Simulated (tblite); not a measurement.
**C$_{4}$H$_{10}$FSi: frequency calculation**

The run: frequency calculation of C$_{4}$H$_{10}$FSi, multiplicity 2, SMILES FCC[CH]C[SiH3]. Method and program: GFN2-xTB harmonic vibrations, gas phase (tblite 0.8.0).

It belongs to a series of runs on one base structure; here: H removed from sp3 C.

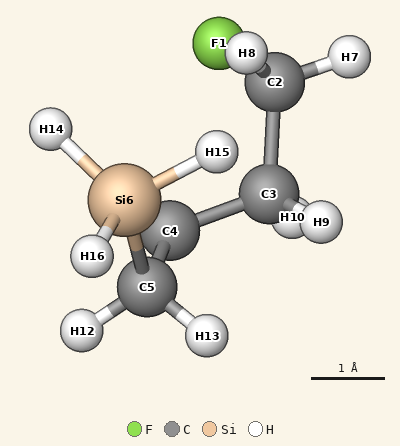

Fig. 1: The input geometry (ball-and-stick view, seen at a tilt; atoms are numbered from 1 in the order of the input). Bond lengths as drawn: C–C 1.46 to 1.54 Å, C–F 1.37 Å, C–H 1.08 to 1.10 Å, C–Si 1.94 Å and H–Si 1.46 Å.

Input
```
{"job": {"kind": "ir", "xc": "GFN2-xTB", "basis": "xTB"}, "charge": 0, "multiplicity": 2}
F     -2.324019    -1.236907     1.408676
C     -1.909319     0.029593     1.076469
C     -1.310647     0.043179    -0.337666
C     -0.074619    -0.768747    -0.438600
C      1.230633    -0.180871    -0.718543
Si     2.013947     0.488450     0.922132
H     -2.793814     0.672781     1.143399
H     -1.166539     0.322544     1.825294
H     -1.110219     1.081257    -0.609049
H     -2.081159    -0.349330    -1.013931
H     -0.131702    -1.797546    -0.126922
H      1.910607    -0.920996    -1.138928
H      1.151228     0.651662    -1.418735
H      2.016354    -0.590060     1.907153
H      1.194031     1.611692     1.381265
H      3.377637     0.952242     0.661543
```

The first line tells a small driver script what to run in tblite; the rest is the geometry in Å.

Launched with:
```bash
OMP_NUM_THREADS=1 python <driver script> task.json out
```

The program's output
```
mode    cm-1     km/mol
  1      36.7      1.13
  2      75.4      2.55
  3     102.7      4.80
  4     143.4      0.89
  5     185.8      4.94
  6     283.7      2.29
  7     363.5      1.20
  8     445.7      8.91
  9     505.9     34.89
 10     519.1     34.03
 11     521.5     35.85
 12     666.0     20.28
 13     762.8    260.16
 14     776.0     75.97
 15     789.8    226.15
 16     798.7    192.62
 17     838.5     12.25
 18     904.1      6.94
 19    1008.6      5.85
 20    1022.5     28.23
 21    1055.0     72.62
 22    1140.2      4.04
 23    1153.1     35.39
 24    1190.4      1.59
 25    1204.2      1.89
 26    1234.3      3.50
 27    1287.9      6.01
 28    1316.4     17.90
 29    1363.9      8.02
 30    1441.7      2.01
 31    1449.2      1.90
 32    1459.6      0.77
 33    2254.2    424.30
 34    2260.3    190.79
 35    2292.9    259.24
 36    2896.6     26.82
 37    2930.6     49.75
 38    2948.8     40.85
 39    2961.5     28.31
 40    2980.1     29.79
 41    2986.4     47.05
 42    3115.6     32.68
```

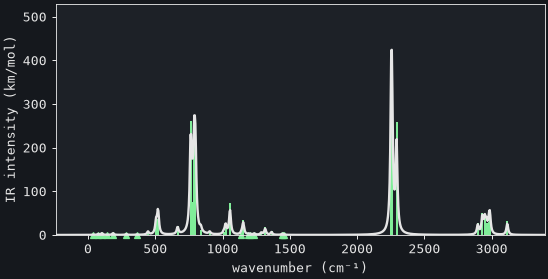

Fig. 2: Harmonic infrared spectrum, unscaled: sticks (degenerate modes added up, dark ones marked on the axis) with a Lorentzian envelope of 16 cm⁻¹ full width, scaled to the tallest stick. 42 modes from 37 to 3116 cm⁻¹, none imaginary. The strongest line is at 2254 cm⁻¹ (424 km/mol).

Summary

- outcome: converged
- total energy: −545.5562 eV
- zero-point energy: 76.7300 kcal/mol
- hardware: 1 CPU thread, shared host
- peak memory: 0.18 GiB

The GFN2-xTB harmonic vibrations run behind this (16 atoms in its input) took 0.44 s on one thread of Arm Neoverse V1. The machine was shared with other jobs.
